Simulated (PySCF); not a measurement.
# C₅H₉N: runs on many settings

Aim: see how C₅H₉N (`C#C[C@H](C)NC`) answers to the choice of functional, basis, grid and SCF options, and what happens with inputs that are wrong on purpose.

The runs use PySCF 2.14.0, with density-fitted response routines of our own; the level of theory stands in each step. All values are computed, except where a source is named. Atoms are numbered from 0 throughout.

## (1) Starting geometry

15 atoms, charge 0, multiplicity 1; geometry from: GFN2-xTB.

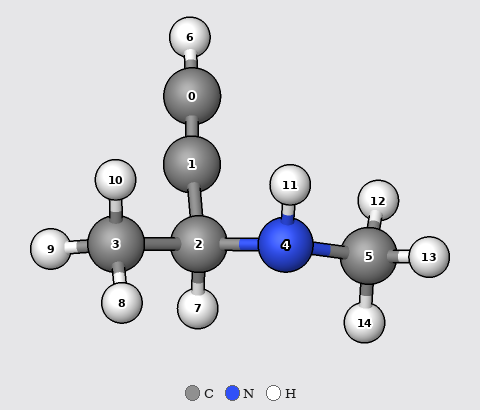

The starting geometry (carbon grey, nitrogen blue, hydrogen white), atoms numbered.

## (2) Nuclear shieldings: CAM-B3LYP/def2-TZVP

What the job is given:

```
{"job": {"kind": "nmr", "xc": "CAM-B3LYP", "basis": "def2-TZVP", "pop": false, "grid": 4, "scf": {"guess": "atom"}}, "charge": 0, "multiplicity": 1}
C     -1.171488     1.815582     1.206631
C     -0.858667     0.969712     0.418974
C     -0.384131    -0.102510    -0.453059
C     -1.425198    -1.222742    -0.513710
N      0.894773    -0.655390    -0.022122
C      1.996517     0.282434    -0.080146
H     -1.478697     2.569092     1.869684
H     -0.231774     0.308198    -1.461125
H     -1.063276    -2.021416    -1.155608
H     -2.365409    -0.843548    -0.906574
H     -1.601031    -1.625066     0.482034
H      0.801649    -1.020024     0.922216
H      1.854184     1.173799     0.548196
H      2.904635    -0.228535     0.236098
H      2.123498     0.608403    -1.113400
```

With the program's defaults for keys left out, this is: GIAO CAM-B3LYP/def2-TZVP NMR shielding, non-relativistic, gas phase.

Run with:

```console
> OMP_NUM_THREADS=1 python probes_run.py task.json out
```

This one command runs all jobs of the session in turn.

Output:

```text
final grid: 312288 points
cycle   1  E = -250.2611091556  dE =  1.971e+00  |g| = 1.143e+00  |ddm| = 3.252e+00
cycle   2  E = -250.2969821902  dE = -3.587e-02  |g| = 1.070e+00  |ddm| = 3.080e+00
cycle   3  E = -250.5623295149  dE = -2.653e-01  |g| = 2.127e-01  |ddm| = 2.148e+00
cycle   4  E = -250.5716943338  dE = -9.365e-03  |g| = 6.574e-02  |ddm| = 2.041e-01
cycle   5  E = -250.5725472063  dE = -8.529e-04  |g| = 2.712e-02  |ddm| = 6.339e-02
cycle   6  E = -250.5727037047  dE = -1.565e-04  |g| = 3.971e-03  |ddm| = 2.530e-02
cycle   7  E = -250.5727075459  dE = -3.841e-06  |g| = 7.668e-04  |ddm| = 7.628e-03
cycle   8  E = -250.5727077227  dE = -1.768e-07  |g| = 2.446e-04  |ddm| = 1.937e-03
cycle   9  E = -250.5727077430  dE = -2.029e-08  |g| = 6.542e-05  |ddm| = 6.128e-04
cycle  10  E = -250.5727077452  dE = -2.206e-09  |g| = 2.091e-05  |ddm| = 2.973e-04
cycle  11  E = -250.5727077454  dE = -2.253e-10  |g| = 6.331e-06  |ddm| = 6.934e-05
converged SCF energy = -250.5727077454

GIAO shielding tensors (ppm)
atom      isotropic    diamagn.    paramagn.     s11        s22        s33       span
  0 C      112.975     276.929    -163.954     45.054     51.767    242.104    197.050
  1 C       95.028     274.615    -179.587    -10.886     -2.527    298.497    309.384
  2 C      136.666     229.761     -93.095    119.584    128.565    161.848     42.265
  3 C      161.281     241.943     -80.662    140.461    155.626    187.757     47.296
  4 N      201.567     313.762    -112.195    168.521    189.509    246.671     78.150
  5 C      150.564     242.653     -92.089    132.013    133.361    186.317     54.304
  6 H       30.326      30.219       0.107     25.362     25.739     39.877     14.515
  7 H       28.824      29.957      -1.133     26.453     27.053     32.967      6.514
  8 H       30.528      29.364       1.165     26.627     28.402     36.557      9.930
  9 H       30.569      28.902       1.667     26.675     28.507     36.524      9.849
 10 H       30.910      29.516       1.395     28.132     29.371     35.228      7.096
 11 H       32.127      33.087      -0.960     24.368     33.080     38.933     14.565
 12 H       28.899      30.031      -1.132     24.630     28.283     33.785      9.155
 13 H       29.264      29.616      -0.352     24.927     27.208     35.656     10.728
 14 H       29.848      29.980      -0.132     26.024     27.640     35.879      9.855
```

Wall time 88 s (1 thread of Arm Neoverse V1, shared host); peak memory 1.1 GiB.

Shifts follow as δ = σ(reference) − σ, with reference shieldings (ppm) from runs at the same level and on the same kind of geometry: 1H TMS 32.05, 13C TMS 187.8, 15N NH3 268.2. The references are single molecules in the gas phase, so shifts against H2O, NH3, PH3, H3PO4 or CFCl3 are not on the usual liquid scales and can be off by tens of ppm. Atoms listed in one row are averaged.

```csv
atoms,environment,σ (ppm),δ (ppm)
C1,alkyne carbon,95.0,92.8
C0,terminal alkyne carbon,113.0,74.8
C2,propargylic sp3 CH bonded to N,136.7,51.1
C5,methyl carbon bonded to N,150.6,37.2
C3,methyl carbon,161.3,26.5
H7,hydrogen on a propargylic sp3 CH bonded to N,28.82,3.23
"H12, H13, H14",hydrogen on a methyl carbon bonded to N,29.34,2.72
H6,hydrogen on a terminal alkyne carbon,30.33,1.73
"H8, H9, H10",hydrogen on a methyl carbon,30.67,1.38
H11,hydrogen on an amine nitrogen,32.13,-0.07
N4,amine nitrogen,201.6,66.6
```

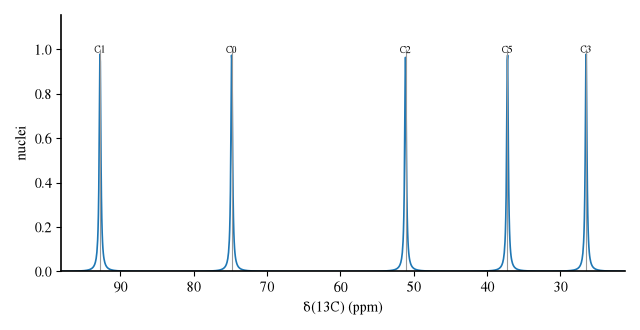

13C lines at the computed shifts, without couplings. Lines are broadened to a width of 0.27 ppm (Lorentzian).

Orbitals, density, ELF and potential are computed afterwards from the orbital file.

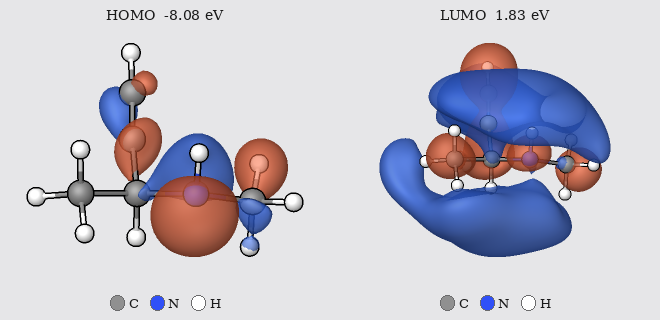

CAM-B3LYP/def2-TZVP orbitals near the gap, drawn at the value that encloses 70 % of each; the two colours are the two signs.

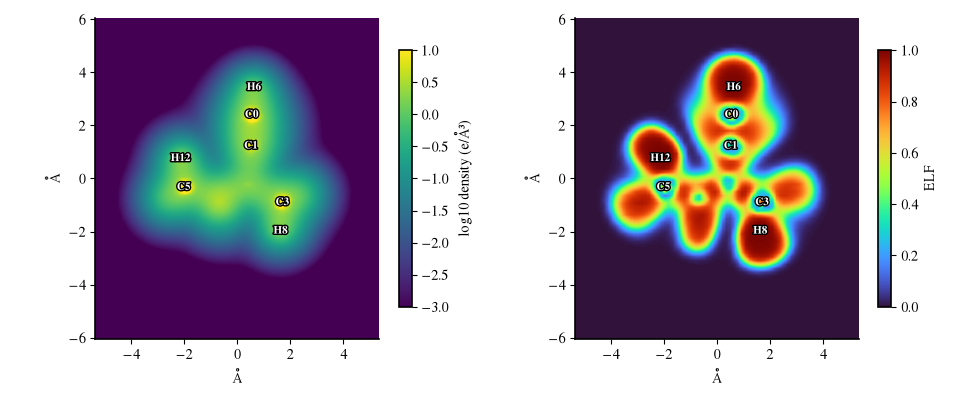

Density (left) and ELF (right) in a plane through or near 7 of the atoms.

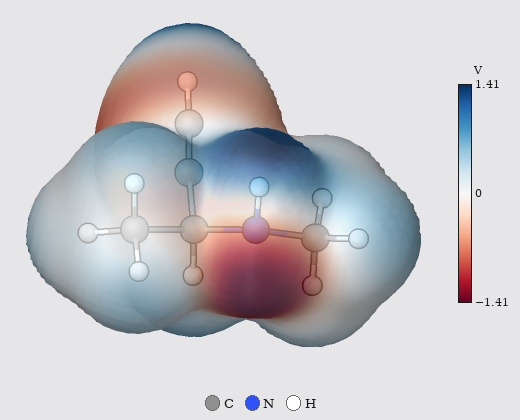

Electrostatic potential on the surface of density 0.002 e/bohr³; red is low, blue high. It runs from -1.36 V near N4 to 1.41 V near H6.

## (3) TDDFT and polarisability: PBE0/6-31++G**

Same as in step 2 but for these lines:

```diff
@@ -1,2 +1,2 @@
-{"job": {"kind": "nmr", "xc": "CAM-B3LYP", "basis": "def2-TZVP", "pop": false, "grid": 4, "scf": {"guess": "atom"}}, "charge": 0, "multiplicity": 1}
+{"job": {"kind": "uv", "xc": "PBE0", "basis": "6-31++G**", "nstates": 12, "ntriplets": 0, "tda": false, "grid": 3}, "charge": 0, "multiplicity": 1}
 C     -1.171488     1.815582     1.206631
```

Level: TDDFT PBE0/6-31++G**, vertical, gas phase, core orbitals frozen in the response.

Output:

```text
coarse grid: 12072 points
cycle   1  E = -250.3296099249  dE =  6.257e-01  |g| = 4.269e-01  |ddm| = 1.070e+01
cycle   2  E = -250.3353691992  dE = -5.759e-03  |g| = 4.105e-01  |ddm| = 9.943e+00
cycle   3  E = -250.3783096887  dE = -4.294e-02  |g| = 5.545e-02  |ddm| = 5.684e+00
cycle   4  E = -250.3788323694  dE = -5.227e-04  |g| = 2.554e-02  |ddm| = 3.975e-01
cycle   5  E = -250.3789754054  dE = -1.430e-04  |g| = 6.206e-03  |ddm| = 2.601e-01
cycle   6  E = -250.3789807159  dE = -5.310e-06  |g| = 3.930e-03  |ddm| = 5.747e-02
cycle   7  E = -250.3789846034  dE = -3.888e-06  |g| = 5.928e-04  |ddm| = 1.877e-02
final grid: 172768 points
cycle   8  E = -250.3270120684  dE = -3.882e-05  |g| = 7.732e-03  |ddm| = 2.719e-01
cycle   9  E = -250.3270102427  dE =  1.826e-06  |g| = 8.322e-03  |ddm| = 8.138e-02
cycle  10  E = -250.3270280027  dE = -1.776e-05  |g| = 1.188e-03  |ddm| = 5.635e-02
cycle  11  E = -250.3270283261  dE = -3.234e-07  |g| = 3.440e-04  |ddm| = 7.902e-03
cycle  12  E = -250.3270283494  dE = -2.325e-08  |g| = 1.651e-04  |ddm| = 1.952e-03
cycle  13  E = -250.3270283558  dE = -6.463e-09  |g| = 2.662e-05  |ddm| = 1.285e-03
cycle  14  E = -250.3270283560  dE = -1.504e-10  |g| = 8.336e-06  |ddm| = 1.795e-04
converged SCF energy = -250.3270283560

Static polarisability (au): isotropic 65.549, principal 52.810 64.004 79.833

Singlet excitations
state   eV       nm        f      main configurations
  1   5.5677    222.7   0.00497   H->L 0.91
  2   6.0294    205.6   0.00078   H->L+1 0.63, H->L+2 0.23, H->L+3 0.08
  3   6.2000    200.0   0.01515   H->L+2 0.72, H->L+1 0.24
  4   6.2690    197.8   0.05151   H->L+4 0.51, H->L+3 0.31
  5   6.4319    192.8   0.00574   H->L+3 0.44, H->L+4 0.27, H->L+5 0.12
  6   6.5894    188.2   0.01876   H->L+5 0.31, H-1->L+4 0.10, H-1->L 0.10
  7   6.6666    186.0   0.00306   H-1->L+4 0.41, H->L+5 0.32
  8   6.8094    182.1   0.04095   H-1->L 0.68, H-1->L+4 0.09
  9   6.9393    178.7   0.00518   H->L+6 0.67
 10   7.0023    177.1   0.01128   H-2->L 0.58, H->L+6 0.12
 11   7.0622    175.6   0.02271   H-2->L+4 0.20, H->L+6 0.13, H-1->L+1 0.13
 12   7.1345    173.8   0.01151   H->L+7 0.66, H-2->L+4 0.09
```

Run time: 31 s. Hardware: 1 thread of Arm Neoverse V1, shared host; peak memory 0.94 GiB.

The orbitals next to the gap, with their largest atomic shares:

```csv
orbital,eV,atoms
HOMO−3,-10.19,"C5 22 %, C3 19 %, H13 14 %"
HOMO−2,-8.05,"C0 43 %, C1 40 %, N4 6 %"
HOMO−1,-7.78,"C0 48 %, C1 37 %, C3 5 %"
HOMO,-6.63,"N4 68 %, H12 6 %, C0 6 %"
LUMO,0.02,"H6 11 %, H7 11 %, H11 10 %"
LUMO+1,0.47,"C3 10 %, H7 10 %, C5 10 %"
LUMO+2,0.49,"H14 16 %, H10 16 %, C5 12 %"
```

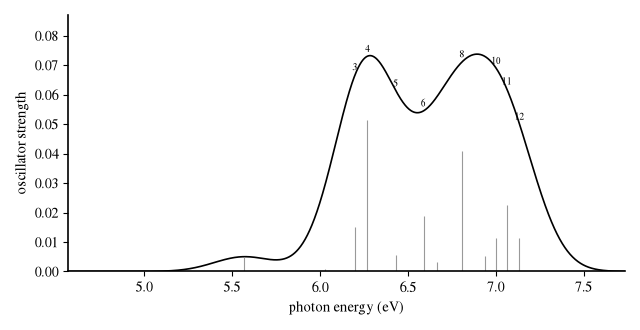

Absorption spectrum from the 12 singlet states computed; above the last one it falls off for lack of states. Lines are broadened to a width of 0.40 eV (Gaussian).

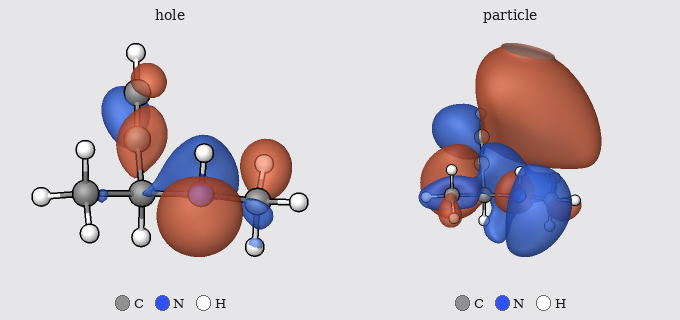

Leading natural transition orbitals of singlet state 4: the electron leaves the hole (left) for the particle orbital (right).

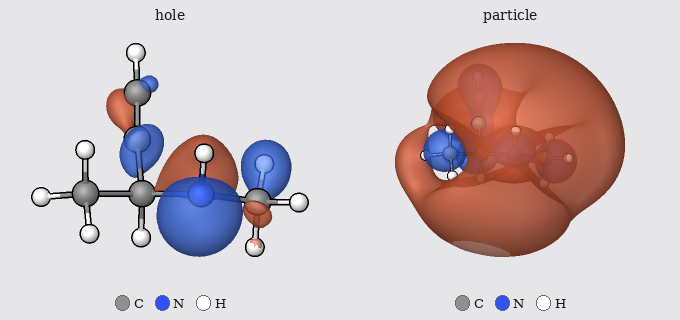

Leading natural transition orbitals of singlet state 1: the electron leaves the hole (left) for the particle orbital (right).

Ground-state properties from the same run:

```csv
property,computed
dipole moment (D),0.49
polarisability (Å³),9.71
HOMO–LUMO gap (eV),6.65
−ε(HOMO) (eV),6.63
```

## (4) Shielding tensors: PBE00/pcSseg-1

Same as in step 3 but for these lines:

```diff
@@ -1,2 +1,2 @@
-{"job": {"kind": "uv", "xc": "PBE0", "basis": "6-31++G**", "nstates": 12, "ntriplets": 0, "tda": false, "grid": 3}, "charge": 0, "multiplicity": 1}
+{"job": {"kind": "nmr", "xc": "PBE00", "basis": "pcSseg-1", "pop": true, "gauge": [0, 0, 50], "scf": {"max_cycle": 82}}, "charge": 0, "multiplicity": 1}
 C     -1.171488     1.815582     1.206631
```

Level: PBE00/pcSseg-1.

Output:

```text
KeyError: "LibXCFunctional: name 'PBE00' not found."
```

Wall time 0.2 s (1 thread of Arm Neoverse V1, shared host).

**What went wrong.** No functional is called PBE00: the name is misspelt. Cure: type the name correctly.

(Part 1 of 2 ends here.)
